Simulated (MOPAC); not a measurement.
**Geometry relaxation, with input and output: CH3F2Ga (charge +1)**

The run: geometry relaxation of CH3F2Ga, charge +1, multiplicity 2. Method and program: PM6-D3H4, unrestricted, dispersion D3H4 (MOPAC 23.2.5).

The geometry was optimised with PM6-D3H4.

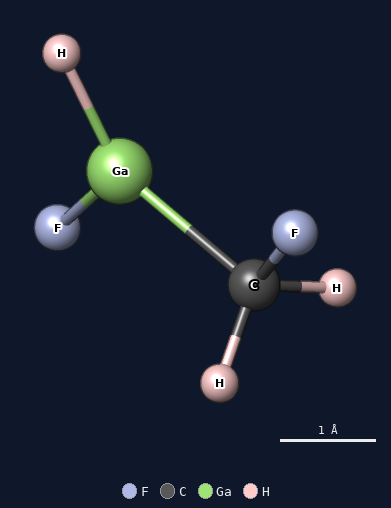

*The structure as given in the input (ball-and-stick view, seen at a tilt). Sticks mark near contacts.*

Bond lengths as drawn: C–F 1.37 Å, C–Ga 1.95 Å, C–H 1.12 Å, F–Ga 1.76 Å and Ga–H 1.48 Å.

The input (calc.mop)
```
CHARGE=1 DOUBLET CYCLES=300 DISP UHF GNORM=0.05 PM6-D3H4 AUX(PRECISION=9) THREADS=1
job CH3F2Ga

F      0.528355 1     1.744035 1     0.246880 1
C     -0.317334 1     0.696545 1     0.489952 1
Ga     0.403814 1    -0.764124 1    -0.574866 1
F     -0.605050 1    -2.193227 1    -0.352355 1
H     -1.343108 1     1.015839 1     0.170660 1
H     -0.292830 1     0.497785 1     1.592673 1
H      1.560773 1    -0.917374 1    -1.484220 1
```

Run as:
```bash
mopac calc.mop
```

What the program printed
```
MOPAC v23.2.5
PM6-D3H4 CALCULATION RESULTS

 *  PM6-D3H4   - CORRECT DISPERSION AND HYDROGEN BOND TERMS USING THE D3H4 METHOD
 *  DOUBLET    - SPIN STATE DEFINED AS A DOUBLET
 *  UHF        - UNRESTRICTED HARTREE-FOCK CALCULATION
 *
 *
 *
 *                 CHARGE ON SYSTEM = +1
 *
 *
 *
 *  THREADS=1  - MULTI-THREADING NOT USED
 *  CYCLES=    - DO A MAXIMUM OF 300 STEPS
 *  GNORM      - EXIT WHEN GRADIENT NORM DROPS BELOW 0.050
 *  AUX        - OUTPUT AUXILIARY INFORMATION
 *  DISP       - PRINT DISPERSION AND HYDROGEN BOND ENERGIES
CHARGE=1 DOUBLET CYCLES=300 DISP UHF GNORM=0.05 PM6-D3H4 AUX(PRECISION=9) THREADS=1
 job CH3F2Ga

   ATOM   CHEMICAL          X               Y               Z
  NUMBER   SYMBOL      (ANGSTROMS)     (ANGSTROMS)     (ANGSTROMS)

     1       F          0.52835500  *   1.74403500  *   0.24688000  *
     2       C         -0.31733400  *   0.69654500  *   0.48995200  *
     3      Ga          0.40381400  *  -0.76412400  *  -0.57486600  *
     4       F         -0.60505000  *  -2.19322700  *  -0.35235500  *
     5       H         -1.34310800  *   1.01583900  *   0.17066000  *
     6       H         -0.29283000  *   0.49778500  *   1.59267300  *
     7       H          1.56077300  *  -0.91737400  *  -1.48422000  *

          CARTESIAN COORDINATES

    NO.       ATOM           X           Y           Z

     1         F          0.5284      1.7440      0.2469
     2         C         -0.3173      0.6965      0.4900
     3        Ga          0.4038     -0.7641     -0.5749
     4         F         -0.6051     -2.1932     -0.3524
     5         H         -1.3431      1.0158      0.1707
     6         H         -0.2928      0.4978      1.5927
     7         H          1.5608     -0.9174     -1.4842

           Empirical Formula: C H3 F2 Ga  =     7 atoms

      MOLECULAR POINT GROUP   :   Cs

 DOUBLET STATE CALCULATION

          UHF CALCULATION, NO. OF ALPHA ELECTRONS =   12
                           NO. OF BETA  ELECTRONS =   11

          Geometry optimization using EF

          DIAGONAL MATRIX USED AS START HESSIAN
```

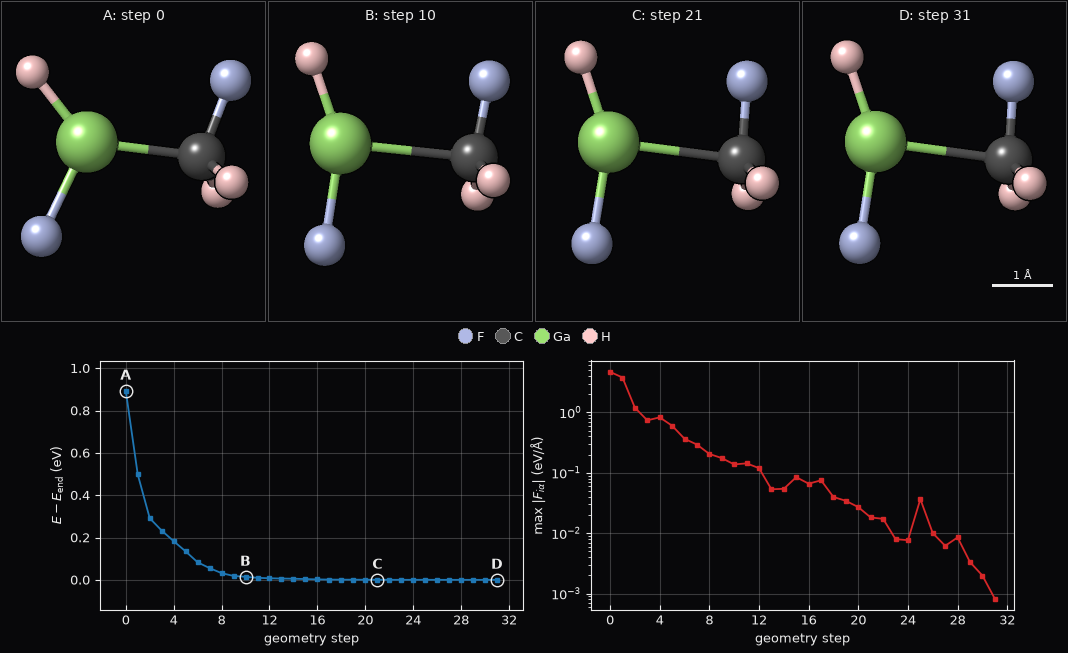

*Frames of the relaxation (ball-and-stick view, seen on its broad side) above the curves, on which the letters mark them (steps are counted from 0).*

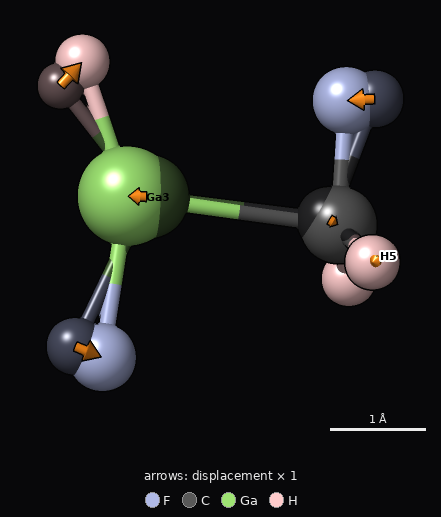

*Start (faint) and end (solid) with the displacements as orange arrows, at true length (ball-and-stick view, seen on its broad side). The two geometries are laid on each other by the best rigid fit.*

The energy falls by 0.893 eV in 31 geometry steps. The largest force component goes from 4.7 to 0.00082 eV/Å. The largest move after the best rigid fit is that of H7, 0.34 Å. Largest moves by element: H 0.34 Å, F 0.31 Å, Ga 0.21 Å, C 0.12 Å. Among the contacts that change: C2–Ga3 1.946 → 2.258 Å, F1–C2 1.368 → 1.317 Å, Ga3–F4 1.763 → 1.727 Å, Ga3–H7 1.480 → 1.492 Å. Among the angles that change: F4–Ga3–H7 116.2° → 152.5°, C2–Ga3–H7 134.7° → 115.8°, F1–C2–Ga3 104.4° → 86.5°. (Atoms are counted from 1 in the order of the input.)

```
 CYCLE:     1 TIME:   0.008 TIME LEFT:  2.00D  GRAD.:   153.373 HEAT:  153.5333
 CYCLE:     2 TIME:   0.004 TIME LEFT:  2.00D  GRAD.:   167.369 HEAT:  144.4153
 CYCLE:     3 TIME:   0.004 TIME LEFT:  2.00D  GRAD.:    63.877 HEAT:  139.6460
 CYCLE:     4 TIME:   0.008 TIME LEFT:  2.00D  GRAD.:    42.740 HEAT:  138.2963
 CYCLE:     5 TIME:   0.004 TIME LEFT:  2.00D  GRAD.:    33.821 HEAT:  137.1426
 CYCLE:     6 TIME:   0.004 TIME LEFT:  2.00D  GRAD.:    33.667 HEAT:  136.0286
 CYCLE:     7 TIME:   0.008 TIME LEFT:  2.00D  GRAD.:    18.959 HEAT:  134.8392
 CYCLE:     8 TIME:   0.000 TIME LEFT:  2.00D  GRAD.:    14.110 HEAT:  134.2066
 CYCLE:     9 TIME:   0.008 TIME LEFT:  2.00D  GRAD.:    11.218 HEAT:  133.6587
 CYCLE:    10 TIME:   0.004 TIME LEFT:  2.00D  GRAD.:     8.229 HEAT:  133.3557
 CYCLE:    11 TIME:   0.000 TIME LEFT:  2.00D  GRAD.:     6.710 HEAT:  133.2563
 CYCLE:    12 TIME:   0.004 TIME LEFT:  2.00D  GRAD.:     6.348 HEAT:  133.1466
 CYCLE:    13 TIME:   0.004 TIME LEFT:  2.00D  GRAD.:     4.431 HEAT:  133.1016
 CYCLE:    14 TIME:   0.000 TIME LEFT:  2.00D  GRAD.:     3.087 HEAT:  133.0707
 CYCLE:    15 TIME:   0.004 TIME LEFT:  2.00D  GRAD.:     3.342 HEAT:  133.0525
 CYCLE:    16 TIME:   0.004 TIME LEFT:  2.00D  GRAD.:     3.751 HEAT:  133.0144
 CYCLE:    17 TIME:   0.004 TIME LEFT:  2.00D  GRAD.:     3.345 HEAT:  132.9779
 CYCLE:    18 TIME:   0.000 TIME LEFT:  2.00D  GRAD.:     3.831 HEAT:  132.9567
 CYCLE:    19 TIME:   0.004 TIME LEFT:  2.00D  GRAD.:     1.559 HEAT:  132.9486
 CYCLE:    20 TIME:   0.004 TIME LEFT:  2.00D  GRAD.:     1.372 HEAT:  132.9462
 CYCLE:    21 TIME:   0.004 TIME LEFT:  2.00D  GRAD.:     1.202 HEAT:  132.9397
 CYCLE:    22 TIME:   0.004 TIME LEFT:  2.00D  GRAD.:     0.855 HEAT:  132.9370
 CYCLE:    23 TIME:   0.004 TIME LEFT:  2.00D  GRAD.:     0.835 HEAT:  132.9340
 CYCLE:    24 TIME:   0.000 TIME LEFT:  2.00D  GRAD.:     0.407 HEAT:  132.9329
 CYCLE:    25 TIME:   0.004 TIME LEFT:  2.00D  GRAD.:     0.362 HEAT:  132.9327
 CYCLE:    26 TIME:   0.004 TIME LEFT:  2.00D  GRAD.:     1.237 HEAT:  132.9351
 CYCLE:    27 TIME:   0.004 TIME LEFT:  2.00D  GRAD.:     0.363 HEAT:  132.9310
 CYCLE:    28 TIME:   0.004 TIME LEFT:  2.00D  GRAD.:     0.284 HEAT:  132.9306
 CYCLE:    29 TIME:   0.000 TIME LEFT:  2.00D  GRAD.:     0.390 HEAT:  132.9301
 CYCLE:    30 TIME:   0.004 TIME LEFT:  2.00D  GRAD.:     0.144 HEAT:  132.9300
 CYCLE:    31 TIME:   0.004 TIME LEFT:  2.00D  GRAD.:     0.095 HEAT:  132.9300
 CYCLE:    32 TIME:   0.000 TIME LEFT:  2.00D  GRAD.:     0.040 HEAT:  132.9300

     GRADIENT =  0.04005 IS LESS THAN CUTOFF =  0.05000

 -------------------------------------------------------------------------------
 CHARGE=1 DOUBLET CYCLES=300 DISP UHF GNORM=0.05 PM6-D3H4 AUX(PRECISION=9) THREADS=1
 job CH3F2Ga

     GEOMETRY OPTIMISED USING EIGENVECTOR FOLLOWING (EF).
     SCF FIELD WAS ACHIEVED

                              PM6-D3H4 CALCULATION

          FINAL HEAT OF FORMATION =        132.92997 KCAL/MOL =     556.17900 KJ/MOL

          TOTAL ENERGY            =     -26643.30210 KCAL/MOL = ELECTRONIC ENERGY + CORE-CORE REPULSION
          ENERGY OF ATOMS         =      26775.76604 KCAL/MOL
                              SUM =        132.46394 KCAL/MOL
          DISPERSION ENERGY       =         -0.40269 KCAL/MOL
          H - H CORRECTION ENERGY =          0.86872 KCAL/MOL
                              SUM =        132.92997 KCAL/MOL = FINAL HEAT OF FORMATION

          TOTAL ENERGY            =      -1155.36293 EV
          ELECTRONIC ENERGY       =      -2410.03540 EV
          CORE-CORE REPULSION     =       1254.67247 EV
          COSMO AREA              =        105.52 SQUARE ANGSTROMS
          COSMO VOLUME            =         90.66 CUBIC ANGSTROMS

          GRADIENT NORM           =          0.04005          =       0.01514 PER ATOM
          IONIZATION POTENTIAL    =         16.805329 EV
          ALPHA SOMO LUMO (EV)    =        -16.805 -6.614
          BETA  SOMO LUMO (EV)    =        -19.646 -8.920
          NO. OF ALPHA ELECTRONS  =         12
          NO. OF BETA  ELECTRONS  =         11
          MOLECULAR WEIGHT        =        122.7665         POINT GROUP:  Cs

          MOLECULAR DIMENSIONS (Angstroms)

            Atom       Atom       Distance
            H     7    H     6     3.80073
            F     4    F     1     3.74365
            H     6    H     5     1.88764

          SCF CALCULATIONS        =         35

          WALL-CLOCK TIME         =      0.129 SECONDS
          COMPUTATION TIME        =      0.091 SECONDS

   ATOM   CHEMICAL          X               Y               Z
  NUMBER   SYMBOL      (ANGSTROMS)     (ANGSTROMS)     (ANGSTROMS)

     1       F          0.52817317  *   1.55328734  *   0.18516719  *
     2       C         -0.43989523  *   0.76430554  *   0.60457361  *
     3      Ga          0.49876540  *  -0.83942469  *  -0.67863628  *
     4       F         -0.69655441  *  -1.99058046  *  -0.20000619  *
     5       H         -1.43439010  *   0.96392293  *   0.14177489  *
     6       H         -0.32384313  *   0.40567392  *   1.65390521  *
     7       H          1.71442270  *  -0.43257388  *  -1.44259864  *

                             CARTESIAN COORDINATES

   1    F        0.528173169     1.553287338     0.185167194
   2    C       -0.439895231     0.764305538     0.604573611
   3   Ga        0.498765401    -0.839424693    -0.678636276
   4    F       -0.696554410    -1.990580458    -0.200006189
   5    H       -1.434390104     0.963922929     0.141774895
   6    H       -0.323843133     0.405673918     1.653905215
   7    H        1.714422704    -0.432573883    -1.442598639

           Empirical Formula: C H3 F2 Ga  =     7 atoms

      MOLECULAR POINT GROUP   :   Cs

          ALPHA EIGENVALUES
 -48.82739 -46.88349 -30.43998 -24.76657 -23.98694 -22.85876 -22.52891 -21.45291
 -21.43603 -19.98134 -19.78353 -16.80533  -6.61450  -6.58221  -5.29759  -3.09815
  -1.88799  -1.15959  -0.87103

           BETA EIGENVALUES
 -48.61178 -46.71283 -30.04320 -24.41380 -23.99322 -22.62403 -22.44890 -21.56396
 -21.40669 -19.88258 -19.64644  -8.91963  -6.64380  -5.68881  -5.04998  -2.85644
  -1.76899  -1.01515  -0.66506

              NET ATOMIC CHARGES AND DIPOLE CONTRIBUTIONS

  ATOM NO.   TYPE          CHARGE      No. of ELECS.   s-Pop       p-Pop
    1          F          -0.046199        7.0462     1.96753     5.07867
    2          C          -0.085341        4.0853     1.22872     2.85662
    3         Ga           0.587947        2.4121     1.33871     1.07335
    4          F          -0.158472        7.1585     1.96937     5.18910
    5          H           0.221758        0.7782     0.77824
    6          H           0.221923        0.7781     0.77808
    7          H           0.258385        0.7416     0.74161
 DIPOLE           X         Y         Z       TOTAL
 POINT-CHG.     1.229     1.628    -0.365     2.072
 HYBRID        -0.533     0.041     0.420     0.680
 SUM            0.696     1.669     0.055     1.809

          ATOMIC ORBITAL ELECTRON POPULATIONS

     Atom    s        px        py        pz
    1  F   1.96753   1.55961   1.63129   1.88777
    2  C   1.22872   0.97899   0.82385   1.05378
    3 Ga   1.33871   0.49833   0.32293   0.25209
    4  F   1.96937   1.65170   1.63173   1.90567
    5  H   0.77824
    6  H   0.77808
    7  H   0.74161

                    (SZ)    =    0.500000
                    (S**2)  =    0.753140

          ATOMIC ORBITAL SPIN POPULATIONS

    Atom   Total    s     px     py     pz
         Atomic
    1  F  0.0864  0.001 -0.015  0.085  0.016
    2  C  0.7044  0.016  0.091  0.401  0.196
    3 Ga  0.1160 -0.010  0.018  0.066  0.042
    4  F  0.0683  0.000  0.008  0.062 -0.002
    5  H -0.0043 -0.004
    6  H -0.0044 -0.004
    7  H  0.0335  0.033

 *                    *
 * JOB ENDED NORMALLY *
 *                    *

 TOTAL JOB TIME:             0.13 SECONDS

 == MOPAC DONE ==
```

Trajectory as extended XYZ (Å, eV, eV/Å), 15 of the 32 frames kept, from step=0 to step=31
```
7
Properties=species:S:1:pos:R:3:forces:R:3 step=0 energy=6.65783
F     0.5284    1.7440    0.2469   -0.9026  -1.9806  -0.0542
C    -0.3173    0.6965    0.4900    0.1754   4.6840   1.5759
Ga    0.4038   -0.7641   -0.5749    0.1106  -3.0225  -1.1840
F    -0.6050   -2.1932   -0.3524    0.1293   0.9645   0.2568
H    -1.3431    1.0158    0.1707   -0.6146  -0.3321  -0.9397
H    -0.2928    0.4978    1.5927    0.5061  -0.8848   0.5769
H     1.5608   -0.9174   -1.4842    0.5958   0.5716  -0.2317
7
Properties=species:S:1:pos:R:3:forces:R:3 step=2 energy=6.05562
F     0.5250    1.7485    0.2365   -0.6540  -1.0253   0.4303
C    -0.3706    0.8297    0.6116    0.3958   1.1029  -1.1946
Ga    0.4237   -0.8381   -0.6175    0.2526   0.2493  -0.0648
F    -0.6011   -2.1594   -0.3470   -0.9902  -0.5875   0.5108
H    -1.3618    1.0020    0.0964    0.0211  -0.1149   0.0245
H    -0.2859    0.4630    1.6331    0.2345  -0.1755   0.6454
H     1.5884   -0.8792   -1.4940    0.7401   0.5510  -0.3517
7
Properties=species:S:1:pos:R:3:forces:R:3 step=4 energy=5.94707
F     0.5211    1.7289    0.2658    0.4125   0.2929  -0.1820
C    -0.3767    0.8479    0.5875   -0.4390  -0.4527  -0.1718
Ga    0.4379   -0.8338   -0.6315   -0.1325  -0.8264  -0.2125
F    -0.6291   -2.1730   -0.3102    0.0593   0.6108   0.1899
H    -1.3680    0.9965    0.0684    0.0566  -0.0062   0.0581
H    -0.2773    0.4568    1.6268    0.0092  -0.0783   0.1662
H     1.6272   -0.8222   -1.5471    0.0338   0.4600   0.1522
7
Properties=species:S:1:pos:R:3:forces:R:3 step=7 energy=5.81975
F     0.5105    1.7263    0.3219   -0.0488  -0.0956  -0.2930
C    -0.4087    0.8217    0.5660    0.2565  -0.0030  -0.0467
Ga    0.4748   -0.8936   -0.7076   -0.0308   0.0903   0.1344
F    -0.6756   -2.0760   -0.1942    0.0074   0.1474   0.0138
H    -1.3798    0.9891    0.0325    0.1425  -0.0585   0.0858
H    -0.2852    0.4227    1.5988   -0.2244  -0.2085   0.0171
H     1.6981   -0.6023   -1.5229   -0.1025   0.1279   0.0886
7
Properties=species:S:1:pos:R:3:forces:R:3 step=9 energy=5.78285
F     0.5041    1.6925    0.2749    0.0857  -0.1751   0.0050
C    -0.3970    0.7856    0.5729    0.0254   0.0638  -0.0204
Ga    0.4851   -0.8875   -0.7019    0.0844   0.1742   0.0562
F    -0.6976   -2.0323   -0.1851   -0.0155   0.0008  -0.0072
H    -1.3715    0.9704    0.0699   -0.1232  -0.0729  -0.0543
H    -0.3085    0.3646    1.6039    0.0528   0.0032  -0.0383
H     1.7101   -0.4951   -1.4722   -0.1097   0.0060   0.0590
7
Properties=species:S:1:pos:R:3:forces:R:3 step=11 energy=5.77378
F     0.5132    1.6536    0.2464    0.1428  -0.0199   0.0205
C    -0.3969    0.7681    0.5705   -0.1432  -0.0267   0.0040
Ga    0.4834   -0.8645   -0.6877    0.0096  -0.0519   0.0159
F    -0.6995   -2.0210   -0.1875    0.0341   0.0315  -0.0311
H    -1.3798    0.9464    0.0760   -0.1220   0.0002  -0.0376
H    -0.3085    0.3449    1.6006    0.0766   0.0522   0.0430
H     1.7014   -0.4621   -1.4507    0.0022   0.0147  -0.0147
7
Properties=species:S:1:pos:R:3:forces:R:3 step=13 energy=5.77049
F     0.5227    1.6317    0.2388   -0.0119  -0.0468  -0.0151
C    -0.4084    0.7657    0.5703    0.0133  -0.0011   0.0158
Ga    0.4830   -0.8557   -0.6832    0.0501  -0.0533  -0.0343
F    -0.6965   -2.0163   -0.1876    0.0093  -0.0003  -0.0170
H    -1.3931    0.9373    0.0712   -0.0337   0.0465   0.0280
H    -0.3014    0.3516    1.6037   -0.0256   0.0479   0.0297
H     1.6967   -0.4503   -1.4523   -0.0015   0.0071  -0.0071
7
Properties=species:S:1:pos:R:3:forces:R:3 step=16 energy=5.76647
F     0.5252    1.6019    0.2170   -0.0424  -0.0476  -0.0242
C    -0.4234    0.7668    0.5851    0.0660   0.0433   0.0276
Ga    0.4920   -0.8543   -0.6801    0.0163   0.0453  -0.0262
F    -0.6985   -2.0061   -0.1965   -0.0154  -0.0351   0.0093
H    -1.4136    0.9517    0.1023    0.0175   0.0002   0.0316
H    -0.3057    0.3853    1.6291   -0.0544   0.0020  -0.0186
H     1.6956   -0.4291   -1.4531    0.0125  -0.0083   0.0006
7
Properties=species:S:1:pos:R:3:forces:R:3 step=18 energy=5.76520
F     0.5263    1.5791    0.1960    0.0115   0.0006  -0.0169
C    -0.4296    0.7688    0.5976   -0.0073  -0.0046   0.0184
Ga    0.4969   -0.8492   -0.6746   -0.0397   0.0218  -0.0150
F    -0.7000   -2.0028   -0.2066    0.0123   0.0011   0.0082
H    -1.4242    0.9594    0.1294    0.0034  -0.0039   0.0027
H    -0.3124    0.4034    1.6450   -0.0109  -0.0057   0.0039
H     1.6961   -0.4189   -1.4498    0.0308  -0.0093  -0.0013
7
Properties=species:S:1:pos:R:3:forces:R:3 step=20 energy=5.76481
F     0.5290    1.5659    0.1863   -0.0018   0.0012   0.0157
C    -0.4325    0.7684    0.6028   -0.0027  -0.0199  -0.0078
Ga    0.4951   -0.8423   -0.6727   -0.0073  -0.0106  -0.0270
F    -0.6971   -2.0027   -0.2091    0.0065   0.0115   0.0109
H    -1.4266    0.9594    0.1350   -0.0141   0.0097   0.0064
H    -0.3164    0.4074    1.6518    0.0032   0.0134   0.0013
H     1.7024   -0.4223   -1.4423    0.0161  -0.0052   0.0006
7
Properties=species:S:1:pos:R:3:forces:R:3 step=22 energy=5.76457
F     0.5299    1.5555    0.1841   -0.0043  -0.0058   0.0002
C    -0.4379    0.7674    0.6063    0.0071   0.0173  -0.0016
Ga    0.4957   -0.8403   -0.6780    0.0152   0.0054   0.0090
F    -0.6949   -1.9983   -0.2044   -0.0021   0.0103   0.0005
H    -1.4318    0.9651    0.1417   -0.0069  -0.0053  -0.0022
H    -0.3224    0.4177    1.6583   -0.0005  -0.0157  -0.0034
H     1.7143   -0.4253   -1.4339   -0.0086  -0.0062  -0.0025
7
Properties=species:S:1:pos:R:3:forces:R:3 step=24 energy=5.76451
F     0.5294    1.5598    0.1865    0.0003   0.0006  -0.0005
C    -0.4361    0.7674    0.6042    0.0002   0.0013   0.0000
Ga    0.4955   -0.8413   -0.6773    0.0072   0.0021   0.0014
F    -0.6957   -1.9989   -0.2042    0.0003   0.0077   0.0019
H    -1.4300    0.9626    0.1380   -0.0055   0.0003   0.0017
H    -0.3205    0.4123    1.6547   -0.0026  -0.0063  -0.0009
H     1.7111   -0.4250   -1.4366    0.0000  -0.0056  -0.0036
7
Properties=species:S:1:pos:R:3:forces:R:3 step=27 energy=5.76442
F     0.5287    1.5578    0.1872   -0.0039  -0.0009  -0.0009
C    -0.4378    0.7658    0.6036   -0.0040  -0.0062   0.0010
Ga    0.4972   -0.8408   -0.6787    0.0028   0.0027   0.0034
F    -0.6962   -1.9942   -0.2009   -0.0003   0.0018  -0.0005
H    -1.4325    0.9624    0.1393    0.0042   0.0040  -0.0004
H    -0.3225    0.4066    1.6528    0.0005   0.0003   0.0006
H     1.7133   -0.4300   -1.4398    0.0006  -0.0018  -0.0032
7
Properties=species:S:1:pos:R:3:forces:R:3 step=29 energy=5.76439
F     0.5283    1.5534    0.1851   -0.0026  -0.0023   0.0007
C    -0.4398    0.7645    0.6047   -0.0022   0.0006   0.0000
Ga    0.4986   -0.8394   -0.6787    0.0013   0.0004   0.0005
F    -0.6964   -1.9910   -0.2002    0.0002   0.0012  -0.0006
H    -1.4346    0.9640    0.1423    0.0033   0.0005  -0.0011
H    -0.3241    0.4062    1.6541    0.0015  -0.0003   0.0003
H     1.7147   -0.4326   -1.4421   -0.0014  -0.0001   0.0002
7
Properties=species:S:1:pos:R:3:forces:R:3 step=31 energy=5.76439
F     0.5282    1.5533    0.1852    0.0004   0.0000   0.0004
C    -0.4399    0.7643    0.6046    0.0006  -0.0005   0.0005
Ga    0.4988   -0.8394   -0.6786   -0.0004  -0.0001  -0.0004
F    -0.6966   -1.9906   -0.2000    0.0002   0.0000  -0.0001
H    -1.4344    0.9639    0.1418   -0.0004   0.0000   0.0001
H    -0.3238    0.4057    1.6539   -0.0008   0.0005  -0.0001
H     1.7144   -0.4326   -1.4426    0.0005   0.0002  -0.0004
```

Key numbers

```tsv
quantity	value
outcome	converged
total energy	−42.458805 hartree
dispersion energy	−0.000642 hartree
heat of formation	132.93 kcal/mol
basis functions	19
largest force	0.001 eV/Å
⟨S²⟩	0.753
hardware	1 thread of Intel Xeon @ 2.50GHz (Skylake/Cascade Lake), 64 GiB of memory available, shared host
peak memory	0.089 GiB
```

MOPAC's energies along a path are heats of formation.
